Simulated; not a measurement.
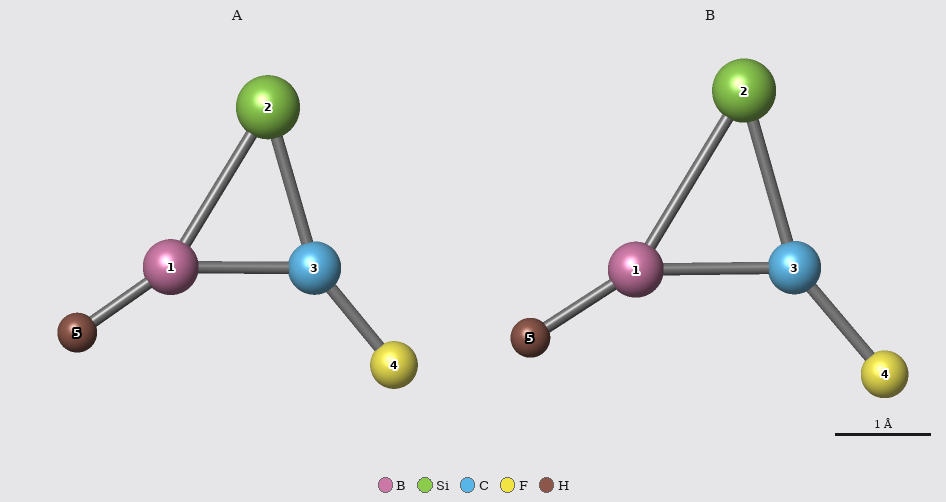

Two geometries of CHBFSi (multiplicity 2), drawn at one scale. One is the start of a relaxation, the other its converged end. A ball-and-stick model, seen face on.

All numbers below come from UKS PBE-D4/def2-SVP. Settings: force threshold 0.03 eV/Å; at most 250 steps.

Q: Which one is relaxed?

A: Structure A is the relaxed one. After 7 geometry steps the energy has fallen by 1.245 eV. Largest force component: 3.4 eV/Å at the start, 0.0042 eV/Å at the end. The atom that moves furthest after the best rigid fit is H5 (0.22 Å). Largest moves by element: H 0.22 Å, F 0.21 Å, Si 0.18 Å, B 0.09 Å, C 0.07 Å. Some distances before and after: B1–Si2 2.204 → 1.971 Å, Si2–C3 1.940 → 1.764 Å, B1–C3 1.679 → 1.521 Å, C3–F4 1.476 → 1.325 Å. Bond angles that change, for instance: C3–B1–H5 147.9° → 144.7°, Si2–B1–H5 154.0° → 156.3°. The run took 11 s on 2 threads of Intel Xeon @ 2.60GHz, on a shared host.
